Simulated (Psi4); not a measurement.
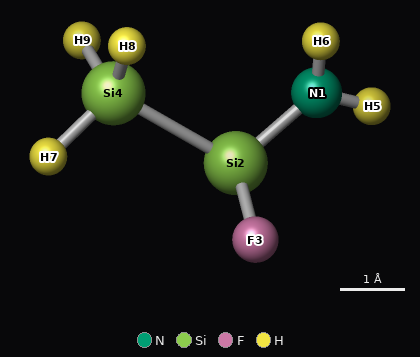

Fig. 1: The structure as given in the input (ball-and-stick view, seen at a tilt; atoms are numbered from 1 in the order of the input). Bond lengths as drawn: F–Si 1.62 Å, H–N 1.01 Å, H–Si 1.27 to 1.49 Å, N–Si 1.70 Å and Si–Si 2.35 Å.

**Single-point calculation of Si₂NH₅F (part 1 of 2)**

The run: single-point calculation of Si₂NH₅F, multiplicity 2, SMILES N[Si](F)[SiH3]. Method and program: B3LYP/def2-TZVP, UKS, dispersion D3(BJ) (Psi4 1.11).

The input (job.dat)
```
memory 1600 mb

molecule {
  0 2
  N
  Si 1 1.703479
  F 2 1.616103 1 112.7058
  Si 2 2.345851 3 108.78205 1 -121.54825
  H 1 1.006544 2 122.8039 3 70.95917
  H 1 1.007603 5 112.12512 2 164.03858
  H 4 1.485472 2 109.32304 3 -44.82103
  H 4 1.2684 7 108.92458 2 -123.12999
  H 4 1.486392 8 108.50012 7 118.84012
  symmetry c1
}

set basis def2-TZVP
set reference uks

set reference uhf
set stability_analysis follow
set max_attempts 5
energy('scf')
set reference uks
set stability_analysis none
set guess read
set guess_mix false

e_tot, wfn = energy('b3lyp-d3bj2b', return_wfn=True)
```

Machine: 1 thread of AMD EPYC (Zen 5), 32 GiB of memory available, shared host.

Launch command:
```bash
psi4 -i job.dat -o job.out -n 1
```

Log
```
Psi4 1.11 release

   => Loading Basis Set <=

    Name: DEF2-TZVP
    Role: ORBITAL
    Keyword: BASIS

         ---------------------------------------------------------
                                   SCF
                              UHF Reference
                        1 Threads,   1525 MiB Core
         ---------------------------------------------------------

  ==> Geometry <==

    Molecular point group: c1
    Full point group: C1

    Geometry (in Angstrom), charge = 0, multiplicity = 2:

       Center              X                  Y                   Z               Mass
    ------------   -----------------  -----------------  -----------------  -----------------
         N           -0.635609779898    -0.082765880122    -1.791649895597    14.003074004430
         SI          -0.635609779898    -0.082765880122    -0.088170895597    27.976926534650
         F           -0.635609779898    -1.573619313534     0.535643938064    18.998403162730
         SI           1.257070572857     1.062532576337     0.692258115992    27.976926534650
         H           -1.435350520222    -0.358776335989    -2.336960633117     1.007825032230
         H            0.209243224883    -0.062720235696    -2.340362368628     1.007825032230
         H            1.409471770524     0.823800115107     2.150478863920     1.007825032230
         H            2.319174255768     0.697896125920     0.102500042055     1.007825032230
         H            1.059090098422     2.515874440666     0.451504435241     1.007825032230

  Running in c1 symmetry.

  Rotational constants: A =      0.20661  B =      0.09686  C =      0.07129 [cm^-1]
  Rotational constants: A =   6194.01261  B =   2903.67559  C =   2137.24274 [MHz]
  Nuclear repulsion =  215.580277405885795

  Charge       = 0
  Multiplicity = 2
  Electrons    = 49
  Nalpha       = 25
  Nbeta        = 24

  ==> Algorithm <==

  SCF Algorithm Type is DF.
  DIIS enabled.
  MOM disabled.
  Fractional occupation disabled.
  Guess Type is SAD.
  Energy threshold   = 1.00e-06
  Density threshold  = 1.00e-06
  Integral threshold = 1.00e-12

  ==> Primary Basis <==

  Basis Set: DEF2-TZVP
    Blend: DEF2-TZVP
    Number of shells: 68
    Number of basis functions: 166
    Number of Cartesian functions: 186
    Spherical Harmonics?: true
    Max angular momentum: 3

   => Loading Basis Set <=

    Name: (DEF2-TZVP AUX)
    Role: JKFIT
    Keyword: DF_BASIS_SCF

  ==> Integral Setup <==

  DFHelper Memory: AOs need 0.105 GiB; user supplied 1.118 GiB.
  SCF_SUBTYPE=INCORE selected. In-core MEM_DF algorithm will be used.
  Using in-core AOs.

  ==> MemDFJK: Density-Fitted J/K Matrices <==

    J tasked:                   Yes
    K tasked:                   Yes
    wK tasked:                   No
    Memory [MiB]:              1144
    Algorithm:                 Core
    Schwarz Cutoff:           1E-12
    Mask sparsity (%):       4.9572
    Fitting Condition:        1E-10

   => Auxiliary Basis Set <=

  Basis Set: (DEF2-TZVP AUX)
    Blend: DEF2-UNIVERSAL-JKFIT
    Number of shells: 156
    Number of basis functions: 500
    Number of Cartesian functions: 596
    Spherical Harmonics?: true
    Max angular momentum: 4

  Minimum eigenvalue in the overlap matrix is 1.5394055086E-03.
  Reciprocal condition number of the overlap matrix is 2.4517600778E-04.
    Using symmetric orthogonalization.

  ==> Pre-Iterations <==

  SCF Guess: Superposition of Atomic Densities via on-the-fly atomic UHF (no occupation information).

   -------------------------
    Irrep   Nso     Nmo
   -------------------------
     A        166     166
   -------------------------
    Total     166     166
   -------------------------

  ==> Iterations <==

                           Total Energy        Delta E     RMS |[F,P]|

   @DF-UHF iter SAD:  -733.86833395254939   -7.33868e+02   0.00000e+00
   @DF-UHF iter   1:  -734.63549804653860   -7.67164e-01   3.39509e-03 ADIIS/DIIS
   @DF-UHF iter   2:  -734.74780108221637   -1.12303e-01   1.90665e-03 ADIIS/DIIS
   @DF-UHF iter   3:  -734.78463998065376   -3.68389e-02   3.08538e-04 ADIIS/DIIS
   @DF-UHF iter   4:  -734.78788081273240   -3.24083e-03   9.52977e-05 DIIS
   @DF-UHF iter   5:  -734.78827921626805   -3.98404e-04   3.24287e-05 DIIS
   @DF-UHF iter   6:  -734.78832744938359   -4.82331e-05   1.58720e-05 DIIS
   @DF-UHF iter   7:  -734.78833668966206   -9.24028e-06   6.07268e-06 DIIS
   @DF-UHF iter   8:  -734.78833967012133   -2.98046e-06   2.24615e-06 DIIS
   @DF-UHF iter   9:  -734.78834012693562   -4.56814e-07   7.97445e-07 DIIS
  Energy and wave function converged.

    Wavefunction stable under totally symmetric rotations.
    Lowest totally symmetric eigenvalue: 0.155598
    Lowest UHF->UHF stability eigenvalues:
       A 0.155598

    Stability analysis over.

  ==> Post-Iterations <==

   @Spin Contamination Metric:   7.873052124E-03
   @S^2 Expected:                7.500000000E-01
   @S^2 Observed:                7.578730521E-01
   @S   Expected:                5.000000000E-01
   @S   Observed:                5.000000000E-01

    Orbital Energies [Eh]
    ---------------------

    Alpha Occupied:

       1A    -68.812374     2A    -68.753332     3A    -26.270072
       4A    -15.550121     5A     -6.157034     6A     -6.111623
       7A     -4.269177     8A     -4.260985     9A     -4.260028
      10A     -4.218609    11A     -4.217244    12A     -4.216238
      13A     -1.571973    14A     -1.152061    15A     -0.776449
      16A     -0.730278    17A     -0.677677    18A     -0.660188
      19A     -0.651979    20A     -0.637688    21A     -0.519332
      22A     -0.485152    23A     -0.459520    24A     -0.429774
      25A     -0.320419

    Alpha Virtual:

      26A      0.101705    27A      0.125151    28A      0.137945
      29A      0.160592    30A      0.169322    31A      0.174250
      32A      0.195578    33A      0.231923    34A      0.265383
      35A      0.273139    36A      0.277324    37A      0.294271
      38A      0.307863    39A      0.340684    40A      0.373697
      41A      0.392019    42A      0.415718    43A      0.443080
      44A      0.446760    45A      0.454834    46A      0.500329
      47A      0.539083    48A      0.546367    49A      0.554787
      50A      0.583512    51A      0.592049    52A      0.644361
      53A      0.661263    54A      0.682941    55A      0.697795
      56A      0.713618    57A      0.732946    58A      0.750811
      59A      0.796472    60A      0.833632    61A      0.885446
      62A      0.910383    63A      0.923333    64A      1.058323
      65A      1.104088    66A      1.110307    67A      1.145780
      68A      1.171203    69A      1.177549    70A      1.216205
      71A      1.240099    72A      1.249432    73A      1.254693
      74A      1.277511    75A      1.288641    76A      1.300986
      77A      1.309079    78A      1.318854    79A      1.342508
      80A      1.354027    81A      1.377714    82A      1.382834
      83A      1.438381    84A      1.455808    85A      1.475140
      86A      1.507852    87A      1.530003    88A      1.592322
      89A      1.613562    90A      1.625995    91A      1.663755
      92A      1.721973    93A      1.790201    94A      1.807697
      95A      1.847441    96A      1.856932    97A      1.919415
      98A      1.943787    99A      1.984816   100A      2.087664
     101A      2.153338   102A      2.183980   103A      2.200351
     104A      2.222849   105A      2.238552   106A      2.271443
     107A      2.304180   108A      2.380723   109A      2.390172
     110A      2.430238   111A      2.476129   112A      2.637039
     113A      2.666032   114A      2.682175   115A      2.729090
     116A      2.755485   117A      2.794753   118A      2.809443
     119A      2.863258   120A      2.911855   121A      2.924464
     122A      2.954310   123A      3.005744   124A      3.159186
     125A      3.186385   126A      3.352063   127A      3.508505
     128A      3.626696   129A      3.771708   130A      3.824239
     131A      4.160160   132A      4.412000   133A      4.515427
     134A      4.596198   135A      4.683221   136A      4.695773
     137A      4.828861   138A      5.061267   139A      5.196870
     140A      5.275401   141A      5.443043   142A      5.474171
     143A      5.707221   144A      6.114443   145A      6.686567
     146A      6.779772   147A      6.839274   148A      6.884822
     149A      6.959728   150A      7.098266   151A      7.416715
     152A      7.416792   153A      7.428979   154A      7.439457
     155A      7.469624   156A      7.504761   157A      7.774615
     158A      8.953715   159A      8.964294   160A      9.194952
     161A      9.230199   162A      9.379413   163A     11.345702
     164A     11.715737   165A     33.045013   166A     58.754210

    Beta Occupied:

       1A    -68.806279     2A    -68.752492     3A    -26.266490
       4A    -15.548787     5A     -6.148093     6A     -6.110412
       7A     -4.257126     8A     -4.256552     9A     -4.248005
      10A     -4.217954    11A     -4.215531    12A     -4.214507
      13A     -1.562275    14A     -1.146580    15A     -0.759684
      16A     -0.717783    17A     -0.671090    18A     -0.652380
      19A     -0.633635    20A     -0.624988    21A     -0.514760
      22A     -0.485855    23A     -0.439965    24A     -0.416409

    Beta Virtual:

      25A      0.061430    26A      0.111990    27A      0.135296
      28A      0.142687    29A      0.165415    30A      0.180889
      31A      0.185329    32A      0.201983    33A      0.241866
      34A      0.272819    35A      0.283257    36A      0.302163
      37A      0.308868    38A      0.329329    39A      0.359526
      40A      0.379886    41A      0.422021    42A      0.427491
      43A      0.450740    44A      0.457303    45A      0.459828
      46A      0.506587    47A      0.549055    48A      0.554449
      49A      0.572503    50A      0.594395    51A      0.602732
      52A      0.651917    53A      0.669939    54A      0.690541
      55A      0.701354    56A      0.724580    57A      0.738505
      58A      0.761973    59A      0.802887    60A      0.841455
      61A      0.889849    62A      0.915687    63A      0.930983
      64A      1.077766    65A      1.110808    66A      1.115004
      67A      1.153890    68A      1.174226    69A      1.184869
      70A      1.226308    71A      1.248664    72A      1.257963
      73A      1.260676    74A      1.285781    75A      1.293842
      76A      1.308552    77A      1.319967    78A      1.328596
      79A      1.349664    80A      1.370099    81A      1.382139
      82A      1.395996    83A      1.448720    84A      1.463091
      85A      1.480162    86A      1.523059    87A      1.544723
      88A      1.602805    89A      1.616765    90A      1.631402
      91A      1.670394    92A      1.734219    93A      1.796777
      94A      1.817290    95A      1.854689    96A      1.861733
      97A      1.927226    98A      1.949733    99A      1.987402
     100A      2.093837   101A      2.153169   102A      2.186043
     103A      2.201307   104A      2.223401   105A      2.239149
     106A      2.272713   107A      2.306412   108A      2.382484
     109A      2.392748   110A      2.433402   111A      2.479308
     112A      2.637918   113A      2.669270   114A      2.682789
     115A      2.730870   116A      2.757402   117A      2.799950
     118A      2.811574   119A      2.865679   120A      2.914380
     121A      2.926042   122A      2.957627   123A      3.006363
     124A      3.159954   125A      3.187380   126A      3.353408
     127A      3.510747   128A      3.628203   129A      3.780496
     130A      3.826039   131A      4.163395   132A      4.414446
     133A      4.518490   134A      4.598319   135A      4.684111
     136A      4.696775   137A      4.830161   138A      5.062812
     139A      5.198775   140A      5.276869   141A      5.445031
     142A      5.475767   143A      5.708255   144A      6.115444
     145A      6.704189   146A      6.780520   147A      6.841023
     148A      6.887239   149A      6.962325   150A      7.101746
     151A      7.418582   152A      7.418767   153A      7.431326
     154A      7.441604   155A      7.472976   156A      7.506615
     157A      7.777617   158A      8.958820   159A      8.969340
     160A      9.201520   161A      9.233106   162A      9.384300
     163A     11.347419   164A     11.725009   165A     33.046095
     166A     58.756304

    Final Occupation by Irrep:
              A
    DOCC [    24 ]
    SOCC [     1 ]
    NA   [    25 ]
    NB   [    24 ]

  @DF-UHF Final Energy:  -734.78834012693562

   => Energetics <=

    Nuclear Repulsion Energy =            215.5802774058857949
    One-Electron Energy =               -1448.9001402879187026
    Two-Electron Energy =                 498.5315227550971713
    Total Energy =                       -734.7883401269356227

  UHF NO Occupations:
  HONO-2 :   23  A 1.9997490
  HONO-1 :   24  A 1.9966145
  HONO-0 :   25  A 1.0000000
  LUNO+0 :   26  A 0.0033855
  LUNO+1 :   27  A 0.0002510
  LUNO+2 :   28  A 0.0000910
  LUNO+3 :   29  A 0.0000818

Computation Completed

Properties will be evaluated at   0.000000,   0.000000,   0.000000 [a0]

Properties computed using the SCF density matrix

 Multipole Moments:

 ------------------------------------------------------------------------------------
     Multipole            Electronic (a.u.)      Nuclear  (a.u.)        Total (a.u.)
 ------------------------------------------------------------------------------------

 L = 1.  Multiply by 2.5417464519 to convert [e a0] to [Debye]
 Dipole X            :         -3.7892608            3.9539183            0.1646575
 Dipole Y            :         -4.5968104            4.8960402            0.2992298
 Dipole Z            :          1.5543410           -2.3364052           -0.7820643
 Magnitude           :                                                    0.8533903

 ------------------------------------------------------------------------------------

	total time  =          6 seconds =       0.10 minutes

   => Loading Basis Set <=

    Name: DEF2-TZVP
    Role: ORBITAL
    Keyword: BASIS

   => B3LYP-D3(BJ): Empirical Dispersion <=

        s6 =       1.000000
        s8 =       1.988900
        a1 =       0.398100
        a2 =       4.421100

         ---------------------------------------------------------
                                   SCF
                              UKS Reference
                        1 Threads,   1525 MiB Core
         ---------------------------------------------------------

  ==> Geometry <==

    Molecular point group: c1
    Full point group: C1
```
